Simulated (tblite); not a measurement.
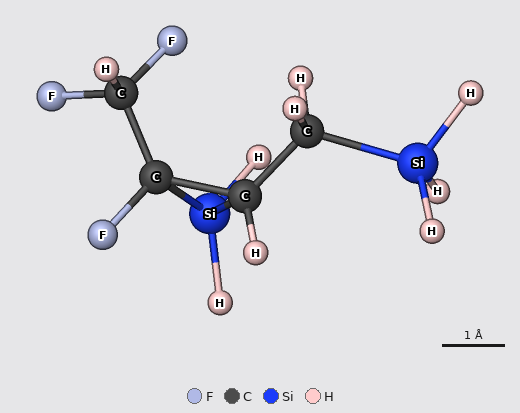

*The starting structure (ball-and-stick view, seen at a tilt).*

Bond lengths as drawn: C–C 1.50 to 1.51 Å, C–F 1.35 to 1.42 Å, C–H 1.09 to 1.10 Å, C–Si 1.84 to 1.90 Å and H–Si 1.48 to 1.49 Å.

**Geometry relaxation of C4H9F3Si2**

C4H9F3Si2, computed with GFN2-xTB geometry optimisation, gas phase (tblite 0.8.0).

It belongs to a series of runs on one base structure; here: H on C replaced by CH2SiH3.

**The input**
```
{"job": {"kind": "relax", "xc": "GFN2-xTB", "basis": "xTB"}, "charge": 0, "multiplicity": 1}
F     -2.024400     0.570900    -1.213200
C     -2.384100     0.337100     0.068900
F     -3.517800    -0.399600     0.034800
C     -1.337400    -0.430400     0.816600
F     -1.707700    -0.755800     2.145400
Si    -0.538700    -1.796200    -0.122200
C      0.152700    -0.218400     0.670900
C      0.744200     0.867800    -0.186400
Si     2.587300     0.722400    -0.569800
H     -2.598300     1.286200     0.570900
H     -0.264700    -1.672300    -1.574500
H      0.116400    -2.923300     0.596900
H      0.737100    -0.404900     1.576700
H      0.226900     0.941700    -1.156200
H      0.579500     1.828800     0.323900
H      3.355200     0.717900     0.708000
H      2.849700    -0.536200    -1.299600
H      3.015500     1.870500    -1.403000
```

The first line tells a small driver script what to run in tblite; the rest is the geometry in Å.

Hardware: 1 CPU thread, shared host.

Launch command:
```bash
OMP_NUM_THREADS=1 python <driver script> task.json out
```

**The program's output**
```
step      E/eV     max force
  0    -836.45492    3.020
  1    -836.62673    1.298
  2    -836.72427    0.934
  3    -836.78969    0.827
  4    -836.84669    0.656
  5    -836.87680    0.472
  6    -836.90379    0.373
  7    -836.92523    0.414
  8    -836.94030    0.451
  9    -836.95388    0.388
 10    -836.96910    0.309
 11    -836.98206    0.304
 12    -836.98982    0.185
 13    -836.99314    0.130
 14    -836.99504    0.098
 15    -836.99668    0.125
 16    -836.99813    0.105
 17    -836.99941    0.074
 18    -837.00056    0.092
 19    -837.00171    0.078
 20    -837.00280    0.083
 21    -837.00370    0.064
 22    -837.00446    0.070
 23    -837.00524    0.076
 24    -837.00620    0.090
 25    -837.00728    0.093
 26    -837.00830    0.074
 27    -837.00911    0.077
 28    -837.00976    0.067
 29    -837.01029    0.060
 30    -837.01078    0.052
 31    -837.01127    0.063
 32    -837.01180    0.070
 33    -837.01231    0.048
 34    -837.01272    0.043
 35    -837.01304    0.035
 36    -837.01335    0.042
 37    -837.01371    0.044
 38    -837.01410    0.054
 39    -837.01450    0.059
 40    -837.01489    0.046
 41    -837.01530    0.044
 42    -837.01572    0.045
 43    -837.01613    0.052
 44    -837.01648    0.043
 45    -837.01679    0.043
 46    -837.01708    0.040
 47    -837.01739    0.049
 48    -837.01774    0.059
 49    -837.01809    0.044
 50    -837.01840    0.041
 51    -837.01862    0.037
 52    -837.01878    0.030
 53    -837.01891    0.026
 54    -837.01903    0.024
 55    -837.01916    0.030
 56    -837.01931    0.039
 57    -837.01951    0.037
 58    -837.01972    0.042
 59    -837.01990    0.029
 60    -837.02002    0.023
 61    -837.02011    0.025
 62    -837.02024    0.032
 63    -837.02038    0.036
 64    -837.02051    0.023
 65    -837.02061    0.019
 66    -837.02069    0.021
 67    -837.02078    0.030
 68    -837.02088    0.029
 69    -837.02097    0.020
 70    -837.02105    0.020
 71    -837.02112    0.027
 72    -837.02123    0.030
 73    -837.02136    0.024
 74    -837.02145    0.020
 75    -837.02151    0.013
 76    -837.02154    0.012
 77    -837.02157    0.014
 78    -837.02160    0.014
 79    -837.02168    0.018
 80    -837.02176    0.028
 81    -837.02183    0.024
 82    -837.02187    0.010
 83    -837.02188    0.008
```

**Trajectory as extended XYZ (Å, eV, eV/Å), 12 of the 84 frames kept, from step=0 to step=83**
```
18
Properties=species:S:1:pos:R:3:forces:R:3 step=0 energy=-836.45492
F    -2.0244    0.5709   -1.2132   -0.1010  -0.1360   0.1990
C    -2.3841    0.3371    0.0689    0.0790   0.2940   0.8250
F    -3.5178   -0.3996    0.0348   -0.2040   0.0760  -0.2060
C    -1.3374   -0.4304    0.8166   -0.2380  -0.1950   1.2270
F    -1.7077   -0.7558    2.1454   -0.1190   0.6750  -0.9800
Si   -0.5387   -1.7962   -0.1222    2.0690  -1.8830  -1.1380
C     0.1527   -0.2184    0.6709    0.7890  -0.1960  -0.3530
C     0.7442    0.8678   -0.1864   -0.5380   0.6850  -0.0020
Si    2.5873    0.7224   -0.5698    0.6820  -0.1910   0.1440
H    -2.5983    1.2862    0.5709   -0.2900   0.3400  -0.1320
H    -0.2647   -1.6723   -1.5745   -0.5400  -0.1670   0.5540
H     0.1164   -2.9233    0.5969   -0.7010   0.3790  -0.3190
H     0.7371   -0.4049    1.5767   -0.5190   0.3380  -0.0160
H     0.2269    0.9417   -1.1562    0.0420  -0.0450   0.3850
H     0.5795    1.8288    0.3239    0.0190   0.0270  -0.1510
H     3.3552    0.7179    0.7080   -0.2150   0.0160  -0.3730
H     2.8497   -0.5362   -1.2996   -0.0650   0.2060   0.1310
H     3.0155    1.8705   -1.4030   -0.1490  -0.2220   0.2050
18
Properties=species:S:1:pos:R:3:forces:R:3 step=8 energy=-836.94030
F    -2.0220    0.5703   -1.1850   -0.1430   0.0220  -0.0930
C    -2.3694    0.3320    0.1019    0.0830  -0.0560  -0.0170
F    -3.5373   -0.3639    0.0509    0.0080  -0.0220  -0.0910
C    -1.3080   -0.5008    0.7766    0.1340  -0.0550   0.0260
F    -1.7046   -0.6790    2.0930    0.0770  -0.0850  -0.0610
Si   -0.3039   -1.8485   -0.1646   -0.0310  -0.0990   0.0060
C     0.2008   -0.2188    0.6421    0.0070  -0.1230  -0.0650
C     0.7443    0.9206   -0.1819   -0.0500   0.0260   0.0330
Si    2.5974    0.7224   -0.5559    0.1420   0.0300   0.0320
H    -2.6118    1.2953    0.5817    0.1780  -0.0210   0.0510
H    -0.3847   -1.7379   -1.6254   -0.0970  -0.1970   0.3940
H     0.0340   -3.0404    0.6125   -0.1860   0.1730  -0.2570
H     0.6804   -0.3198    1.6133   -0.0560   0.1730   0.0090
H     0.2106    0.9648   -1.1297    0.0040   0.0800  -0.0150
H     0.5631    1.8685    0.3267    0.0030   0.0950   0.0340
H     3.3568    0.7154    0.7004   -0.0380  -0.0110  -0.0600
H     2.8392   -0.5312   -1.2848   -0.0590   0.0570   0.0690
H     3.0064    1.8574   -1.3835    0.0240   0.0120   0.0050
18
Properties=species:S:1:pos:R:3:forces:R:3 step=15 energy=-836.99668
F    -2.0509    0.5789   -1.2064    0.0730   0.0030  -0.0260
C    -2.3505    0.3169    0.0874   -0.0100   0.0300  -0.0030
F    -3.5270   -0.3613    0.0425   -0.0240  -0.0150   0.0430
C    -1.2886   -0.5190    0.7507    0.0120   0.0320   0.0580
F    -1.6738   -0.6998    2.0699   -0.0200  -0.0200  -0.0060
Si   -0.2780   -1.8583   -0.1453    0.0060  -0.1140  -0.0510
C     0.2166   -0.2072    0.6318   -0.0670  -0.0320  -0.0020
C     0.7473    0.9473   -0.1822   -0.0560   0.0090  -0.0030
Si    2.6023    0.7451   -0.5499    0.0780   0.0120   0.0070
H    -2.5423    1.2717    0.6022   -0.0150   0.0420  -0.0010
H    -0.4579   -1.8293   -1.5824   -0.0120  -0.0530   0.0040
H    -0.0342   -3.0890    0.5723   -0.0130  -0.0140   0.0240
H     0.6589   -0.2466    1.6249    0.0440  -0.0160  -0.0260
H     0.2108    1.0049   -1.1272    0.0000   0.0410  -0.0410
H     0.5603    1.8886    0.3403    0.0160   0.0180   0.0240
H     3.3606    0.7133    0.7036   -0.0190   0.0280  -0.0130
H     2.8156   -0.5201   -1.2616   -0.0310   0.0190   0.0090
H     3.0220    1.8702   -1.3821    0.0390   0.0310   0.0020
18
Properties=species:S:1:pos:R:3:forces:R:3 step=23 energy=-837.00524
F    -2.0299    0.5724   -1.2043   -0.0210  -0.0290  -0.0180
C    -2.3422    0.3211    0.0896   -0.0290   0.0070  -0.0010
F    -3.5245   -0.3479    0.0546   -0.0360  -0.0140  -0.0440
C    -1.2894   -0.5263    0.7525    0.0330   0.0640   0.0240
F    -1.6772   -0.7130    2.0700    0.0390   0.0240  -0.0010
Si   -0.2903   -1.8770   -0.1437    0.0100  -0.0400  -0.0440
C     0.2148   -0.2166    0.6136   -0.0130   0.0040   0.0030
C     0.7431    0.9529   -0.1881   -0.0060   0.0150   0.0050
Si    2.6031    0.7654   -0.5493    0.0530  -0.0140   0.0080
H    -2.5371    1.2827    0.5917    0.0600   0.0200   0.0240
H    -0.4811   -1.8877   -1.5784   -0.0210  -0.0220  -0.0200
H    -0.0554   -3.1039    0.5864   -0.0030   0.0190   0.0290
H     0.6784   -0.2583    1.5971    0.0050  -0.0420  -0.0010
H     0.2140    1.0389   -1.1357   -0.0220  -0.0210   0.0020
H     0.5630    1.8852    0.3531   -0.0260   0.0030   0.0340
H     3.3561    0.7357    0.7079   -0.0220   0.0150  -0.0140
H     2.7953   -0.5060   -1.2548    0.0130   0.0200  -0.0040
H     3.0507    1.8887   -1.3739   -0.0160  -0.0090   0.0200
18
Properties=species:S:1:pos:R:3:forces:R:3 step=30 energy=-837.01078
F    -2.0263    0.5543   -1.2123   -0.0010   0.0170   0.0070
C    -2.3376    0.3238    0.0866    0.0360  -0.0200   0.0020
F    -3.5295   -0.3293    0.0520    0.0210   0.0140   0.0390
C    -1.2855   -0.5280    0.7498    0.0230   0.0180   0.0120
F    -1.6527   -0.6988    2.0755   -0.0180   0.0130  -0.0220
Si   -0.3031   -1.8894   -0.1559   -0.0250  -0.0030   0.0070
C     0.2187   -0.2298    0.5925   -0.0140   0.0200  -0.0050
C     0.7399    0.9587   -0.1862    0.0130  -0.0150  -0.0070
Si    2.6038    0.7796   -0.5450    0.0030   0.0110   0.0110
H    -2.5095    1.2930    0.5864    0.0110  -0.0310  -0.0400
H    -0.5142   -1.9477   -1.5859   -0.0260   0.0040  -0.0150
H    -0.0733   -3.0916    0.6160    0.0150  -0.0080   0.0090
H     0.6966   -0.2988    1.5687   -0.0210  -0.0040  -0.0090
H     0.2078    1.0548   -1.1318    0.0050   0.0060   0.0170
H     0.5499    1.8777    0.3772    0.0030  -0.0360  -0.0160
H     3.3470    0.7622    0.7179   -0.0150  -0.0190  -0.0110
H     2.7946   -0.4890   -1.2578    0.0230   0.0340   0.0190
H     3.0645    1.9046   -1.3592   -0.0330  -0.0020   0.0010
18
Properties=species:S:1:pos:R:3:forces:R:3 step=38 energy=-837.01410
F    -2.0240    0.5417   -1.2240   -0.0260  -0.0220   0.0100
C    -2.3246    0.3262    0.0801    0.0230  -0.0030   0.0140
F    -3.5222   -0.3172    0.0731    0.0140   0.0390  -0.0160
C    -1.2787   -0.5277    0.7464   -0.0140  -0.0200   0.0070
F    -1.6503   -0.6787    2.0735    0.0110  -0.0060  -0.0080
Si   -0.3194   -1.9026   -0.1630   -0.0100   0.0120   0.0240
C     0.2240   -0.2456    0.5767   -0.0400   0.0340   0.0130
C     0.7400    0.9532   -0.1884   -0.0030  -0.0040   0.0150
Si    2.6049    0.7950   -0.5379   -0.0050  -0.0040  -0.0020
H    -2.4790    1.3022    0.5698   -0.0100  -0.0010  -0.0240
H    -0.5599   -1.9796   -1.5874   -0.0150   0.0050  -0.0040
H    -0.0737   -3.0853    0.6339    0.0090  -0.0290  -0.0110
H     0.7017   -0.3274    1.5521    0.0200   0.0060  -0.0250
H     0.2062    1.0652   -1.1315    0.0170  -0.0260   0.0180
H     0.5439    1.8606    0.3904    0.0030  -0.0040  -0.0070
H     3.3370    0.7657    0.7294    0.0070   0.0120   0.0080
H     2.8193   -0.4649   -1.2529    0.0210  -0.0190  -0.0170
H     3.0461    1.9254   -1.3521   -0.0010   0.0280   0.0060
18
Properties=species:S:1:pos:R:3:forces:R:3 step=45 energy=-837.01679
F    -2.0256    0.5117   -1.2370    0.0250  -0.0210   0.0130
C    -2.3155    0.3305    0.0751   -0.0060  -0.0030   0.0070
F    -3.5262   -0.2857    0.0891   -0.0050  -0.0050   0.0110
C    -1.2793   -0.5301    0.7509   -0.0170  -0.0160  -0.0120
F    -1.6505   -0.6683    2.0789    0.0150   0.0120  -0.0050
Si   -0.3348   -1.9153   -0.1606   -0.0230   0.0250   0.0160
C     0.2229   -0.2574    0.5678    0.0170  -0.0050   0.0050
C     0.7425    0.9446   -0.1873   -0.0140  -0.0080  -0.0150
Si    2.6101    0.8054   -0.5346   -0.0320   0.0100   0.0110
H    -2.4508    1.3204    0.5413    0.0200   0.0080  -0.0030
H    -0.6178   -2.0027   -1.5763    0.0010   0.0040  -0.0150
H    -0.0679   -3.0972    0.6325   -0.0030  -0.0040  -0.0140
H     0.7196   -0.3498    1.5318   -0.0200  -0.0100   0.0370
H     0.2125    1.0598   -1.1310   -0.0100  -0.0040  -0.0160
H     0.5407    1.8473    0.3977    0.0110  -0.0060  -0.0220
H     3.3307    0.7786    0.7390    0.0240   0.0130   0.0100
H     2.8598   -0.4452   -1.2562   -0.0020   0.0080  -0.0130
H     3.0208    1.9597   -1.3326    0.0200   0.0020   0.0060
18
Properties=species:S:1:pos:R:3:forces:R:3 step=53 energy=-837.01891
F    -2.0168    0.4713   -1.2425    0.0030   0.0010  -0.0100
C    -2.3074    0.3319    0.0748   -0.0050  -0.0020  -0.0070
F    -3.5307   -0.2563    0.1083   -0.0080  -0.0060   0.0190
C    -1.2822   -0.5338    0.7589   -0.0080  -0.0070  -0.0020
F    -1.6457   -0.6550    2.0896   -0.0070  -0.0020   0.0050
Si   -0.3535   -1.9233   -0.1613   -0.0030   0.0170   0.0160
C     0.2202   -0.2696    0.5659    0.0230  -0.0050  -0.0110
C     0.7402    0.9312   -0.1919    0.0050   0.0060   0.0020
Si    2.6120    0.8165   -0.5273   -0.0120   0.0100  -0.0010
H    -2.4173    1.3368    0.5151    0.0140   0.0030  -0.0020
H    -0.6612   -2.0131   -1.5721    0.0090   0.0120  -0.0100
H    -0.0684   -3.1101    0.6174   -0.0120  -0.0050   0.0030
H     0.7149   -0.3674    1.5312    0.0100   0.0010  -0.0020
H     0.2112    1.0440   -1.1373    0.0150  -0.0170  -0.0010
H     0.5380    1.8368    0.3881   -0.0220  -0.0030   0.0020
H     3.3359    0.7988    0.7454   -0.0040  -0.0050   0.0070
H     2.8891   -0.4181   -1.2651   -0.0070  -0.0040  -0.0020
H     3.0128    1.9857   -1.3088    0.0100   0.0070  -0.0050
18
Properties=species:S:1:pos:R:3:forces:R:3 step=60 energy=-837.02002
F    -2.0179    0.4482   -1.2457   -0.0150  -0.0010  -0.0140
C    -2.3022    0.3312    0.0753    0.0020   0.0140  -0.0070
F    -3.5320   -0.2420    0.1288    0.0140   0.0080   0.0030
C    -1.2812   -0.5356    0.7632    0.0000   0.0050   0.0020
F    -1.6483   -0.6490    2.0933    0.0120  -0.0160   0.0120
Si   -0.3598   -1.9252   -0.1609    0.0100  -0.0030  -0.0050
C     0.2230   -0.2757    0.5677    0.0080  -0.0090  -0.0050
C     0.7392    0.9257   -0.1927   -0.0030  -0.0050  -0.0070
Si    2.6132    0.8270   -0.5244   -0.0120  -0.0020   0.0080
H    -2.3945    1.3439    0.5008   -0.0030   0.0080   0.0010
H    -0.6656   -2.0011   -1.5736    0.0110   0.0030   0.0040
H    -0.0818   -3.1187    0.6095   -0.0070  -0.0070   0.0060
H     0.7196   -0.3728    1.5322    0.0070  -0.0010  -0.0040
H     0.2200    1.0218   -1.1452   -0.0140   0.0050   0.0000
H     0.5155    1.8307    0.3803    0.0090   0.0050  -0.0180
H     3.3339    0.8029    0.7501   -0.0030  -0.0030   0.0040
H     2.8911   -0.4042   -1.2693   -0.0030   0.0100   0.0070
H     3.0192    1.9992   -1.3012   -0.0130  -0.0110   0.0120
18
Properties=species:S:1:pos:R:3:forces:R:3 step=68 energy=-837.02088
F    -2.0256    0.4320   -1.2505   -0.0030  -0.0060   0.0140
C    -2.2954    0.3351    0.0759   -0.0110   0.0040   0.0030
F    -3.5294   -0.2260    0.1508    0.0060   0.0140   0.0030
C    -1.2769   -0.5360    0.7642   -0.0050   0.0060  -0.0030
F    -1.6414   -0.6538    2.0945   -0.0020   0.0000   0.0000
Si   -0.3609   -1.9285   -0.1602    0.0050  -0.0080  -0.0270
C     0.2270   -0.2802    0.5669   -0.0040  -0.0100   0.0000
C     0.7347    0.9206   -0.1993    0.0030  -0.0040   0.0010
Si    2.6104    0.8322   -0.5172    0.0020  -0.0030  -0.0130
H    -2.3747    1.3555    0.4870    0.0080  -0.0120   0.0030
H    -0.6586   -1.9920   -1.5755    0.0090  -0.0090   0.0090
H    -0.0986   -3.1272    0.6086   -0.0010   0.0080   0.0000
H     0.7289   -0.3779    1.5282   -0.0020   0.0140   0.0040
H     0.2156    1.0057   -1.1530    0.0060   0.0050  -0.0040
H     0.5025    1.8285    0.3654    0.0010   0.0030  -0.0020
H     3.3274    0.8034    0.7600   -0.0160  -0.0020  -0.0070
H     2.8915   -0.3932   -1.2696    0.0090  -0.0010   0.0080
H     3.0148    2.0082   -1.2878   -0.0050   0.0010   0.0100
18
Properties=species:S:1:pos:R:3:forces:R:3 step=75 energy=-837.02151
F    -2.0326    0.4101   -1.2516   -0.0070   0.0090  -0.0030
C    -2.2887    0.3389    0.0792   -0.0010  -0.0020   0.0030
F    -3.5305   -0.1983    0.1784   -0.0110   0.0060   0.0010
C    -1.2751   -0.5395    0.7640    0.0030  -0.0060   0.0020
F    -1.6352   -0.6581    2.0952   -0.0050  -0.0040  -0.0010
Si   -0.3643   -1.9328   -0.1648    0.0020  -0.0080  -0.0030
C     0.2284   -0.2864    0.5623   -0.0040   0.0030   0.0020
C     0.7308    0.9136   -0.2080   -0.0020   0.0050  -0.0040
Si    2.6076    0.8367   -0.5156    0.0090   0.0010   0.0050
H    -2.3434    1.3661    0.4757    0.0010   0.0050   0.0030
H    -0.6549   -1.9994   -1.5810    0.0030  -0.0040   0.0050
H    -0.1138   -3.1304    0.6091    0.0080  -0.0010   0.0010
H     0.7340   -0.3781    1.5222   -0.0030  -0.0040   0.0020
H     0.2151    0.9936   -1.1637   -0.0050  -0.0030  -0.0080
H     0.4929    1.8228    0.3523   -0.0030   0.0040   0.0020
H     3.3089    0.8049    0.7693    0.0020  -0.0020   0.0070
H     2.9066   -0.3844   -1.2676    0.0060   0.0080  -0.0050
H     3.0053    2.0269   -1.2670    0.0060  -0.0060  -0.0080
18
Properties=species:S:1:pos:R:3:forces:R:3 step=83 energy=-837.02188
F    -2.0435    0.4079   -1.2506    0.0000   0.0030  -0.0050
C    -2.2894    0.3420    0.0825    0.0030   0.0030   0.0000
F    -3.5365   -0.1797    0.1933   -0.0010  -0.0020   0.0040
C    -1.2775   -0.5436    0.7616    0.0040   0.0010  -0.0040
F    -1.6366   -0.6672    2.0928    0.0010  -0.0020  -0.0070
Si   -0.3622   -1.9357   -0.1653   -0.0010  -0.0030  -0.0010
C     0.2264   -0.2875    0.5608    0.0000   0.0000   0.0000
C     0.7281    0.9111   -0.2134    0.0000  -0.0010   0.0010
Si    2.6074    0.8389   -0.5127    0.0010  -0.0020  -0.0010
H    -2.3283    1.3709    0.4765   -0.0030   0.0060   0.0050
H    -0.6444   -2.0047   -1.5829   -0.0030  -0.0010   0.0020
H    -0.1115   -3.1322    0.6105    0.0060   0.0010   0.0010
H     0.7316   -0.3765    1.5211   -0.0020   0.0010   0.0020
H     0.2145    0.9860   -1.1711    0.0010  -0.0050   0.0000
H     0.4866    1.8222    0.3424   -0.0030  -0.0010   0.0000
H     3.2998    0.8017    0.7773    0.0000   0.0050  -0.0040
H     2.9189   -0.3755   -1.2701   -0.0040  -0.0030   0.0000
H     3.0080    2.0282   -1.2644    0.0020   0.0010   0.0060
```

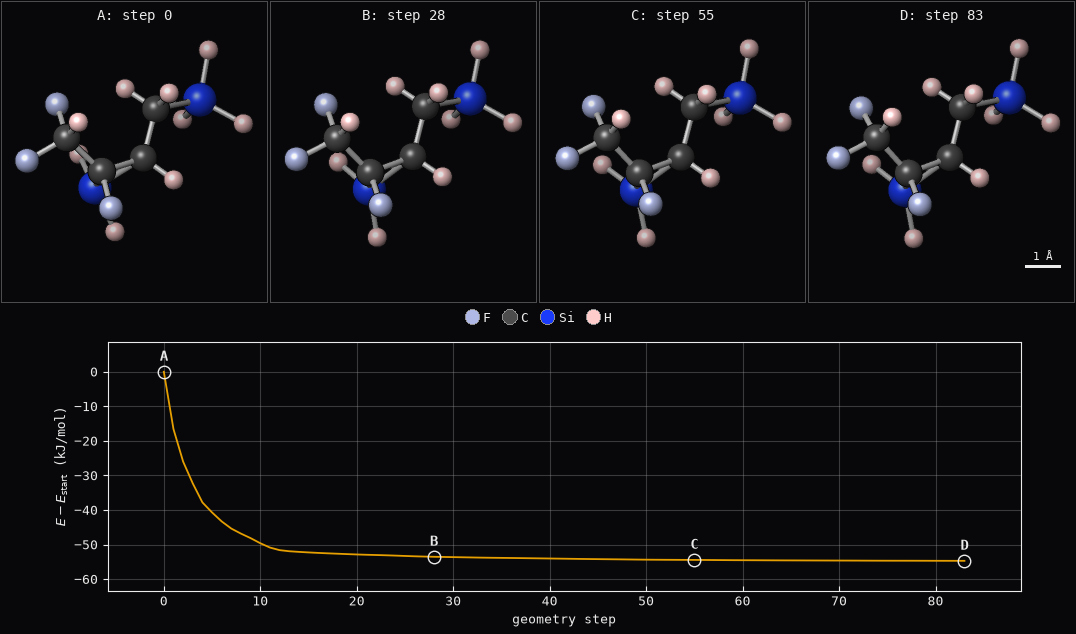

*Frames of the relaxation (ball-and-stick view, seen at a tilt) above the curves, on which the letters mark them (steps are counted from 0).*

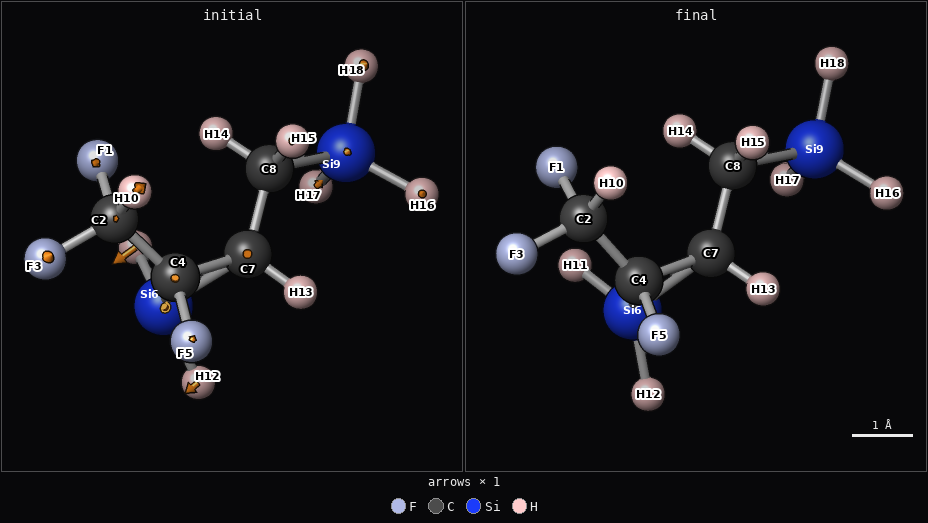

*Before (left) and after (right) the relaxation, at one scale (ball-and-stick view, seen at a tilt). The orange arrows give the displacements, at true length.*

After 83 geometry steps the energy has fallen by 54.7 kJ/mol. The largest force component goes from 2.1 to 0.007 eV/Å. The atom that moves furthest after the best rigid fit is H11 (0.51 Å). Largest moves by element: H 0.51 Å, F 0.27 Å, Si 0.23 Å, C 0.15 Å. Among the contacts that change: C4–Si6 1.840 → 1.907 Å, Si6–H12 1.489 → 1.448 Å, Si6–H11 1.483 → 1.447 Å, C4–F5 1.417 → 1.384 Å. Among the angles that change: C7–Si6–H11 105.8° → 118.5°, C7–Si6–H12 105.5° → 117.4°, F5–C4–Si6 114.9° → 121.8°. (Atoms are counted from 1 in the order of the input.)

**Summary**

| quantity | value |
| --- | --- |
| outcome | converged |
| total energy | −837.0219 eV |
| wall time | 1.2 s |
| peak memory | 0.18 GiB |

Hardware used: one thread of Arm Neoverse N1. The machine was shared with other jobs.
